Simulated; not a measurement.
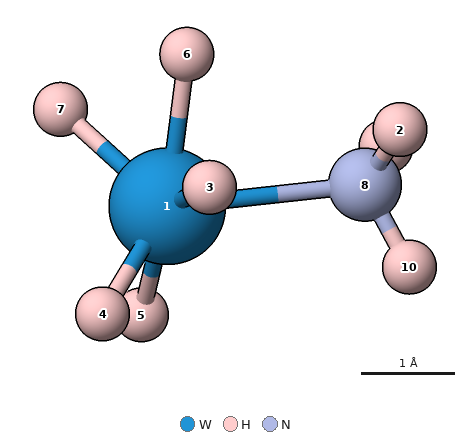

*The structure as given in the input (ball-and-stick view, seen at a tilt; atoms are numbered from 1 in the order of the input). Sticks mark near contacts.*

Bond lengths as drawn: H–N 1.02 Å, H–W 1.71 to 1.81 Å and N–W 2.18 Å.

# Molecular dynamics, with input and output: WNH$_{8}$ (part 1 of 4)

WNH$_{8}$, multiplicity 2, computed with UKS PBE0-D4/def2-mTZVP.

It belongs to a series of runs on one base structure; here: dynamics from the highest image of the converged band. Figures and captions count atoms from 1; the log counts them from 0 in places.

Input
```yaml
crystal:
  periodic: [false, false, false]
  atoms:
    - { symbol: W, position_ang: [-0.142969, 0.261441, 0.347591] }
    - { symbol: H, position_ang: [0.824395, -0.749428, 2.66323] }
    - { symbol: H, position_ang: [1.559826, 0.418185, 0.621457] }
    - { symbol: H, position_ang: [0.483657, 1.731723, -0.251492] }
    - { symbol: H, position_ang: [-1.747022, 1.095863, 0.374091] }
    - { symbol: H, position_ang: [0.760598, -1.224108, 0.253214] }
    - { symbol: H, position_ang: [-0.692415, -0.7663, -0.899123] }
    - { symbol: "N", position_ang: [-0.063037, -0.30606, 2.445874] }
    - { symbol: H, position_ang: [-0.806114, -0.960993, 2.686089] }
    - { symbol: H, position_ang: [-0.176922, 0.499677, 3.05907] }
magnetization:
  spin_polarized: true
  initial_magnetization: 1
basis:
  gaussian: { orbitals: def2-mTZVP }
hamiltonian:
  xc: pbe0
  dispersion: d4
md:
  timestep: 0.5
  n_steps: 130
  ensemble: nve
  temperature: 300.0
  initial_velocities: maxwell_boltzmann
  seed: 9597
```

Run on 2 threads of Arm Neoverse V1, 24 GiB of memory available, shared host.

Launch command:
```bash
dft run input.yaml --threads 2 --pin off --max-ram 3072MiB --backend cpu --events-out ev --progress --plain --runs-dir out
```

Output
```
Engine: dft, aarch64-unknown-linux-gnu
Functional definition: PBE0
  parameter a = 0.25
  parameter kappa = 0.804
  parameter beta = 0.06672455060314922
  exchange = (1 - a)*pbe_x(kappa = kappa, mu = beta*pi^2/3) + a*exact_x
  correlation = pbe_c(beta = beta)
916 factors; integrals over basis functions are off by at most 5.4e-4 eV
mean field evaluation 1: about -3436.8903 eV, gradient 3.2e1 eV
mean field evaluation 2: about -3435.3135 eV, gradient 3.7e1 eV
mean field evaluation 4: about -3440.7281 eV, gradient 8.0e-1 eV
mean field evaluation 8: about -3440.8024 eV, gradient 1.0e-1 eV
mean field evaluation 16: about -3440.8028 eV, gradient 1.6e-3 eV
mean field -3440.80276698 eV, -126.4471694265 hartree, gradient 6.8e-5 eV, S^2 0.758946; 2 other end points of the search recorded, 0 dependent functions left out
the calculation of the forces begins
reference -3440.80280199 eV, -126.4471707132 hartree; 15, 14 occupied and 64, 65 virtual orbitals, 916 factors
md step     0: t =     0.00 fs  T =   300.0 K  F+E_penalty+E_count = -3440.95364685 eV  E_kin = 0.310224 eV  conserved = -3440.64342285 eV  (44 SCF iters)
these checks for a lower state are left out or cut short: starts, cluster_reference, orbital_swaps, neighbouring_geometries, increment
916 factors; integrals over basis functions are off by at most 5.5e-4 eV
mean field evaluation 32: about -3440.7986 eV, gradient 1.7e-5 eV
mean field -3440.79860910 eV, -126.4470166272 hartree, gradient 1.8e-5 eV, S^2 0.759156; 0 other end points of the search recorded, 0 dependent functions left out
the calculation of the forces begins
reference -3440.79864413 eV, -126.4470179145 hartree; 15, 14 occupied and 64, 65 virtual orbitals, 916 factors
md step     1: t =     0.50 fs  T =   296.1 K  F+E_penalty+E_count = -3440.94949292 eV  E_kin = 0.306145 eV  conserved = -3440.64334841 eV  (41 SCF iters, 9 dispersion substeps)
[... from here on the SCF iterations and repeated set-up lines of each step are left out, up to the last step ...]
md step     2: t =     1.00 fs  T =   284.5 K  F+E_penalty+E_count = -3440.93738811 eV  E_kin = 0.294204 eV  conserved = -3440.64318385 eV  (41 SCF iters, 9 dispersion substeps)
md step     3: t =     1.50 fs  T =   267.7 K  F+E_penalty+E_count = -3440.91984109 eV  E_kin = 0.276858 eV  conserved = -3440.64298286 eV  (41 SCF iters, 9 dispersion substeps)
md step     4: t =     2.00 fs  T =   248.7 K  F+E_penalty+E_count = -3440.89994799 eV  E_kin = 0.257140 eV  conserved = -3440.64280781 eV  (41 SCF iters, 9 dispersion substeps)
md step     5: t =     2.50 fs  T =   229.9 K  F+E_penalty+E_count = -3440.88042607 eV  E_kin = 0.237723 eV  conserved = -3440.64270318 eV  (41 SCF iters, 9 dispersion substeps)
md step     6: t =     3.00 fs  T =   213.0 K  F+E_penalty+E_count = -3440.86292133 eV  E_kin = 0.220244 eV  conserved = -3440.64267720 eV  (41 SCF iters, 9 dispersion substeps)
md step     7: t =     3.50 fs  T =   198.4 K  F+E_penalty+E_count = -3440.84786884 eV  E_kin = 0.205166 eV  conserved = -3440.64270316 eV  (41 SCF iters, 9 dispersion substeps)
md step     8: t =     4.00 fs  T =   185.8 K  F+E_penalty+E_count = -3440.83489265 eV  E_kin = 0.192155 eV  conserved = -3440.64273771 eV  (40 SCF iters, 9 dispersion substeps)
md step     9: t =     4.50 fs  T =   174.8 K  F+E_penalty+E_count = -3440.82346921 eV  E_kin = 0.180725 eV  conserved = -3440.64274420 eV  (40 SCF iters, 9 dispersion substeps)
md step    10: t =     5.00 fs  T =   165.2 K  F+E_penalty+E_count = -3440.81349861 eV  E_kin = 0.170791 eV  conserved = -3440.64270805 eV  (40 SCF iters, 9 dispersion substeps)
md step    11: t =     5.50 fs  T =   157.5 K  F+E_penalty+E_count = -3440.80553832 eV  E_kin = 0.162898 eV  conserved = -3440.64264022 eV  (41 SCF iters, 9 dispersion substeps)
md step    12: t =     6.00 fs  T =   152.9 K  F+E_penalty+E_count = -3440.80063678 eV  E_kin = 0.158066 eV  conserved = -3440.64257101 eV  (40 SCF iters, 9 dispersion substeps)
md step    13: t =     6.50 fs  T =   152.1 K  F+E_penalty+E_count = -3440.79985981 eV  E_kin = 0.157322 eV  conserved = -3440.64253788 eV  (40 SCF iters, 9 dispersion substeps)
md step    14: t =     7.00 fs  T =   155.8 K  F+E_penalty+E_count = -3440.80370466 eV  E_kin = 0.161134 eV  conserved = -3440.64257037 eV  (40 SCF iters, 9 dispersion substeps)
md step    15: t =     7.50 fs  T =   163.4 K  F+E_penalty+E_count = -3440.81164182 eV  E_kin = 0.168965 eV  conserved = -3440.64267646 eV  (41 SCF iters, 9 dispersion substeps)
md step    16: t =     8.00 fs  T =   173.3 K  F+E_penalty+E_count = -3440.82199716 eV  E_kin = 0.179161 eV  conserved = -3440.64283623 eV  (41 SCF iters, 9 dispersion substeps)
md step    17: t =     8.50 fs  T =   183.0 K  F+E_penalty+E_count = -3440.83227030 eV  E_kin = 0.189264 eV  conserved = -3440.64300665 eV  (42 SCF iters, 9 dispersion substeps)
md step    18: t =     9.00 fs  T =   190.2 K  F+E_penalty+E_count = -3440.83981241 eV  E_kin = 0.196676 eV  conserved = -3440.64313607 eV  (42 SCF iters, 9 dispersion substeps)
md step    19: t =     9.50 fs  T =   192.9 K  F+E_penalty+E_count = -3440.84263439 eV  E_kin = 0.199451 eV  conserved = -3440.64318291 eV  (42 SCF iters, 9 dispersion substeps)
md step    20: t =    10.00 fs  T =   190.4 K  F+E_penalty+E_count = -3440.84005013 eV  E_kin = 0.196918 eV  conserved = -3440.64313239 eV  (41 SCF iters, 9 dispersion substeps)
md step    21: t =    10.50 fs  T =   183.6 K  F+E_penalty+E_count = -3440.83289856 eV  E_kin = 0.189895 eV  conserved = -3440.64300373 eV  (47 SCF iters, 9 dispersion substeps)
md step    22: t =    11.00 fs  T =   174.4 K  F+E_penalty+E_count = -3440.82323250 eV  E_kin = 0.180388 eV  conserved = -3440.64284451 eV  (43 SCF iters, 9 dispersion substeps)
md step    23: t =    11.50 fs  T =   165.2 K  F+E_penalty+E_count = -3440.81357393 eV  E_kin = 0.170863 eV  conserved = -3440.64271048 eV  (43 SCF iters, 9 dispersion substeps)
md step    24: t =    12.00 fs  T =   158.0 K  F+E_penalty+E_count = -3440.80604961 eV  E_kin = 0.163410 eV  conserved = -3440.64264000 eV  (43 SCF iters, 9 dispersion substeps)
md step    25: t =    12.50 fs  T =   153.9 K  F+E_penalty+E_count = -3440.80179800 eV  E_kin = 0.159160 eV  conserved = -3440.64263755 eV  (43 SCF iters, 9 dispersion substeps)
md step    26: t =    13.00 fs  T =   153.0 K  F+E_penalty+E_count = -3440.80089563 eV  E_kin = 0.158219 eV  conserved = -3440.64267691 eV  (45 SCF iters, 9 dispersion substeps)
md step    27: t =    13.50 fs  T =   154.8 K  F+E_penalty+E_count = -3440.80275735 eV  E_kin = 0.160037 eV  conserved = -3440.64272001 eV  (44 SCF iters, 9 dispersion substeps)
md step    28: t =    14.00 fs  T =   158.6 K  F+E_penalty+E_count = -3440.80672652 eV  E_kin = 0.163988 eV  conserved = -3440.64273803 eV  (43 SCF iters, 9 dispersion substeps)
md step    29: t =    14.50 fs  T =   164.2 K  F+E_penalty+E_count = -3440.81252991 eV  E_kin = 0.169807 eV  conserved = -3440.64272336 eV  (44 SCF iters, 9 dispersion substeps)
md step    30: t =    15.00 fs  T =   171.9 K  F+E_penalty+E_count = -3440.82040115 eV  E_kin = 0.177710 eV  conserved = -3440.64269075 eV  (43 SCF iters, 9 dispersion substeps)
md step    31: t =    15.50 fs  T =   182.0 K  F+E_penalty+E_count = -3440.83084990 eV  E_kin = 0.188180 eV  conserved = -3440.64266976 eV  (43 SCF iters, 9 dispersion substeps)
md step    32: t =    16.00 fs  T =   194.9 K  F+E_penalty+E_count = -3440.84419418 eV  E_kin = 0.201502 eV  conserved = -3440.64269186 eV  (42 SCF iters, 9 dispersion substeps)
md step    33: t =    16.50 fs  T =   210.1 K  F+E_penalty+E_count = -3440.86006528 eV  E_kin = 0.217290 eV  conserved = -3440.64277502 eV  (43 SCF iters, 9 dispersion substeps)
md step    34: t =    17.00 fs  T =   226.5 K  F+E_penalty+E_count = -3440.87712959 eV  E_kin = 0.234218 eV  conserved = -3440.64291174 eV  (42 SCF iters, 9 dispersion substeps)
md step    35: t =    17.50 fs  T =   241.9 K  F+E_penalty+E_count = -3440.89321275 eV  E_kin = 0.250145 eV  conserved = -3440.64306727 eV  (43 SCF iters, 9 dispersion substeps)
md step    36: t =    18.00 fs  T =   254.0 K  F+E_penalty+E_count = -3440.90585017 eV  E_kin = 0.262659 eV  conserved = -3440.64319072 eV  (40 SCF iters, 9 dispersion substeps)
md step    37: t =    18.50 fs  T =   261.0 K  F+E_penalty+E_count = -3440.91308756 eV  E_kin = 0.269853 eV  conserved = -3440.64323505 eV  (41 SCF iters, 9 dispersion substeps)
md step    38: t =    19.00 fs  T =   262.1 K  F+E_penalty+E_count = -3440.91421836 eV  E_kin = 0.271041 eV  conserved = -3440.64317752 eV  (43 SCF iters, 9 dispersion substeps)
md step    39: t =    19.50 fs  T =   258.3 K  F+E_penalty+E_count = -3440.91013532 eV  E_kin = 0.267103 eV  conserved = -3440.64303274 eV  (42 SCF iters, 9 dispersion substeps)
md step    40: t =    20.00 fs  T =   251.7 K  F+E_penalty+E_count = -3440.90309550 eV  E_kin = 0.260244 eV  conserved = -3440.64285145 eV  (43 SCF iters, 9 dispersion substeps)
md step    41: t =    20.50 fs  T =   244.9 K  F+E_penalty+E_count = -3440.89592639 eV  E_kin = 0.253225 eV  conserved = -3440.64270171 eV  (43 SCF iters, 9 dispersion substeps)
md step    42: t =    21.00 fs  T =   240.1 K  F+E_penalty+E_count = -3440.89097150 eV  E_kin = 0.248334 eV  conserved = -3440.64263786 eV  (41 SCF iters, 9 dispersion substeps)
md step    43: t =    21.50 fs  T =   238.5 K  F+E_penalty+E_count = -3440.88925046 eV  E_kin = 0.246576 eV  conserved = -3440.64267396 eV  (42 SCF iters, 9 dispersion substeps)
md step    44: t =    22.00 fs  T =   239.3 K  F+E_penalty+E_count = -3440.89023675 eV  E_kin = 0.247458 eV  conserved = -3440.64277872 eV  (61 SCF iters, 9 dispersion substeps)
md step    45: t =    22.50 fs  T =   241.2 K  F+E_penalty+E_count = -3440.89233114 eV  E_kin = 0.249436 eV  conserved = -3440.64289495 eV  (40 SCF iters, 9 dispersion substeps)
md step    46: t =    23.00 fs  T =   242.5 K  F+E_penalty+E_count = -3440.89373876 eV  E_kin = 0.250769 eV  conserved = -3440.64296983 eV  (41 SCF iters, 9 dispersion substeps)
md step    47: t =    23.50 fs  T =   242.1 K  F+E_penalty+E_count = -3440.89329116 eV  E_kin = 0.250314 eV  conserved = -3440.64297752 eV  (41 SCF iters, 9 dispersion substeps)
md step    48: t =    24.00 fs  T =   239.8 K  F+E_penalty+E_count = -3440.89085838 eV  E_kin = 0.247932 eV  conserved = -3440.64292596 eV  (42 SCF iters, 9 dispersion substeps)
md step    49: t =    24.50 fs  T =   236.3 K  F+E_penalty+E_count = -3440.88723665 eV  E_kin = 0.244388 eV  conserved = -3440.64284899 eV  (43 SCF iters, 9 dispersion substeps)
md step    50: t =    25.00 fs  T =   232.9 K  F+E_penalty+E_count = -3440.88362372 eV  E_kin = 0.240833 eV  conserved = -3440.64279085 eV  (43 SCF iters, 9 dispersion substeps)
md step    51: t =    25.50 fs  T =   230.3 K  F+E_penalty+E_count = -3440.88093067 eV  E_kin = 0.238143 eV  conserved = -3440.64278728 eV  (43 SCF iters, 9 dispersion substeps)
md step    52: t =    26.00 fs  T =   228.6 K  F+E_penalty+E_count = -3440.87922484 eV  E_kin = 0.236374 eV  conserved = -3440.64285058 eV  (42 SCF iters, 9 dispersion substeps)
md step    53: t =    26.50 fs  T =   226.8 K  F+E_penalty+E_count = -3440.87754089 eV  E_kin = 0.234577 eV  conserved = -3440.64296350 eV  (41 SCF iters, 9 dispersion substeps)
md step    54: t =    27.00 fs  T =   223.5 K  F+E_penalty+E_count = -3440.87415106 eV  E_kin = 0.231065 eV  conserved = -3440.64308570 eV  (41 SCF iters, 9 dispersion substeps)
md step    55: t =    27.50 fs  T =   216.6 K  F+E_penalty+E_count = -3440.86719882 eV  E_kin = 0.224030 eV  conserved = -3440.64316871 eV  (42 SCF iters, 9 dispersion substeps)
md step    56: t =    28.00 fs  T =   205.3 K  F+E_penalty+E_count = -3440.85545751 eV  E_kin = 0.212283 eV  conserved = -3440.64317435 eV  (39 SCF iters, 9 dispersion substeps)
md step    57: t =    28.50 fs  T =   189.4 K  F+E_penalty+E_count = -3440.83892311 eV  E_kin = 0.195833 eV  conserved = -3440.64309037 eV  (43 SCF iters, 9 dispersion substeps)
md step    58: t =    29.00 fs  T =   170.3 K  F+E_penalty+E_count = -3440.81899592 eV  E_kin = 0.176058 eV  conserved = -3440.64293763 eV  (44 SCF iters, 9 dispersion substeps)
md step    59: t =    29.50 fs  T =   150.3 K  F+E_penalty+E_count = -3440.79814301 eV  E_kin = 0.155379 eV  conserved = -3440.64276424 eV  (44 SCF iters, 9 dispersion substeps)
md step    60: t =    30.00 fs  T =   132.0 K  F+E_penalty+E_count = -3440.77914229 eV  E_kin = 0.136517 eV  conserved = -3440.64262543 eV  (45 SCF iters, 9 dispersion substeps)
md step    61: t =    30.50 fs  T =   117.7 K  F+E_penalty+E_count = -3440.76422333 eV  E_kin = 0.121666 eV  conserved = -3440.64255772 eV  (46 SCF iters, 9 dispersion substeps)
md step    62: t =    31.00 fs  T =   108.2 K  F+E_penalty+E_count = -3440.75449899 eV  E_kin = 0.111936 eV  conserved = -3440.64256300 eV  (46 SCF iters, 9 dispersion substeps)
md step    63: t =    31.50 fs  T =   103.8 K  F+E_penalty+E_count = -3440.74992917 eV  E_kin = 0.107316 eV  conserved = -3440.64261297 eV  (46 SCF iters, 9 dispersion substeps)
md step    64: t =    32.00 fs  T =   103.6 K  F+E_penalty+E_count = -3440.74975263 eV  E_kin = 0.107083 eV  conserved = -3440.64266932 eV  (46 SCF iters, 9 dispersion substeps)
md step    65: t =    32.50 fs  T =   106.7 K  F+E_penalty+E_count = -3440.75308337 eV  E_kin = 0.110379 eV  conserved = -3440.64270477 eV  (46 SCF iters, 9 dispersion substeps)
md step    66: t =    33.00 fs  T =   112.8 K  F+E_penalty+E_count = -3440.75934746 eV  E_kin = 0.116634 eV  conserved = -3440.64271321 eV  (45 SCF iters, 9 dispersion substeps)
md step    67: t =    33.50 fs  T =   121.5 K  F+E_penalty+E_count = -3440.76839055 eV  E_kin = 0.125682 eV  conserved = -3440.64270824 eV  (45 SCF iters, 9 dispersion substeps)
md step    68: t =    34.00 fs  T =   133.0 K  F+E_penalty+E_count = -3440.78027033 eV  E_kin = 0.137556 eV  conserved = -3440.64271435 eV  (45 SCF iters, 9 dispersion substeps)
md step    69: t =    34.50 fs  T =   147.1 K  F+E_penalty+E_count = -3440.79486842 eV  E_kin = 0.152113 eV  conserved = -3440.64275565 eV  (44 SCF iters, 9 dispersion substeps)
md step    70: t =    35.00 fs  T =   163.1 K  F+E_penalty+E_count = -3440.81150677 eV  E_kin = 0.168662 eV  conserved = -3440.64284431 eV  (42 SCF iters, 9 dispersion substeps)
md step    71: t =    35.50 fs  T =   179.7 K  F+E_penalty+E_count = -3440.82875491 eV  E_kin = 0.185782 eV  conserved = -3440.64297250 eV  (43 SCF iters, 9 dispersion substeps)
md step    72: t =    36.00 fs  T =   194.8 K  F+E_penalty+E_count = -3440.84455700 eV  E_kin = 0.201446 eV  conserved = -3440.64311126 eV  (42 SCF iters, 9 dispersion substeps)
md step    73: t =    36.50 fs  T =   206.4 K  F+E_penalty+E_count = -3440.85669202 eV  E_kin = 0.213473 eV  conserved = -3440.64321865 eV  (51 SCF iters, 9 dispersion substeps)
md step    74: t =    37.00 fs  T =   212.9 K  F+E_penalty+E_count = -3440.86343710 eV  E_kin = 0.220182 eV  conserved = -3440.64325485 eV  (42 SCF iters, 9 dispersion substeps)
md step    75: t =    37.50 fs  T =   213.7 K  F+E_penalty+E_count = -3440.86419510 eV  E_kin = 0.220996 eV  conserved = -3440.64319868 eV  (43 SCF iters, 9 dispersion substeps)
md step    76: t =    38.00 fs  T =   209.6 K  F+E_penalty+E_count = -3440.85982130 eV  E_kin = 0.216761 eV  conserved = -3440.64306041 eV  (43 SCF iters, 9 dispersion substeps)
md step    77: t =    38.50 fs  T =   202.7 K  F+E_penalty+E_count = -3440.85245382 eV  E_kin = 0.209570 eV  conserved = -3440.64288358 eV  (43 SCF iters, 9 dispersion substeps)
md step    78: t =    39.00 fs  T =   195.4 K  F+E_penalty+E_count = -3440.84482869 eV  E_kin = 0.202098 eV  conserved = -3440.64273090 eV  (43 SCF iters, 9 dispersion substeps)
md step    79: t =    39.50 fs  T =   190.2 K  F+E_penalty+E_count = -3440.83930633 eV  E_kin = 0.196650 eV  conserved = -3440.64265673 eV  (44 SCF iters, 9 dispersion substeps)
md step    80: t =    40.00 fs  T =   187.9 K  F+E_penalty+E_count = -3440.83703353 eV  E_kin = 0.194354 eV  conserved = -3440.64267987 eV  (44 SCF iters, 9 dispersion substeps)
```

Run time: the PBE0-D4/def2-mTZVP dynamics run behind this (10 atoms in its input) needed 6.8 min on 2 threads of Arm Neoverse V1. The machine was shared, so the time is rough. The program was a development build.
